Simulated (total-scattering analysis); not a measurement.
# Neighbours and bond angles in liquid P

64 atoms of liquid P at 900 K were simulated by ab initio molecular dynamics, DFT, PBE, plane waves, PAW, Langevin thermostat, no spin, fixed volume, run in the unnamed code. The density is 1.63 g/cm³. All curves are averages over 0.7 ps. That is long enough for bond lengths and angles, too short for slow changes of the network. How it was made: a classical melt of Si with the elements renamed and the cell rescaled, rescaled to the set density and run at 1170 K first.

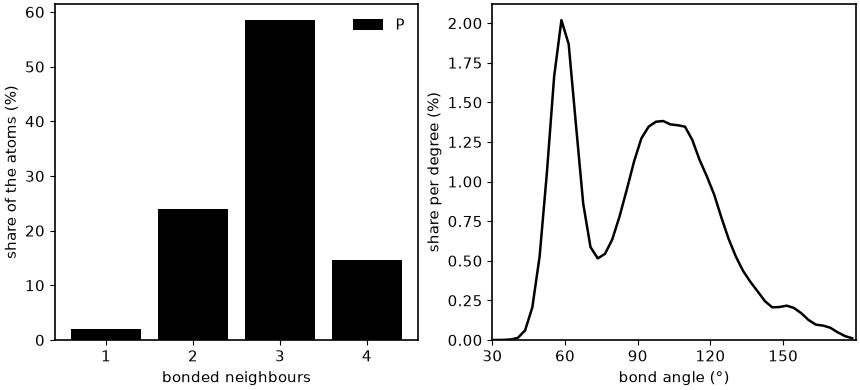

Two atoms count as bonded up to 2.78 Å for P–P, the first minimum of their pair function. 58 % of the P atoms have three neighbours (2.89 on average). The angles between two bonds at an atom cluster around 59° and 100°. An angle near 60° belongs to three atoms that are all neighbours of one another, as in dense packings.

The run (unnamed code, dynamics of 464 steps, PBE, P, 64 atoms, k-mesh 1×1×1, cutoff 420 eV) took 2.1 h on 4 threads of Arm Neoverse N1, shared host.
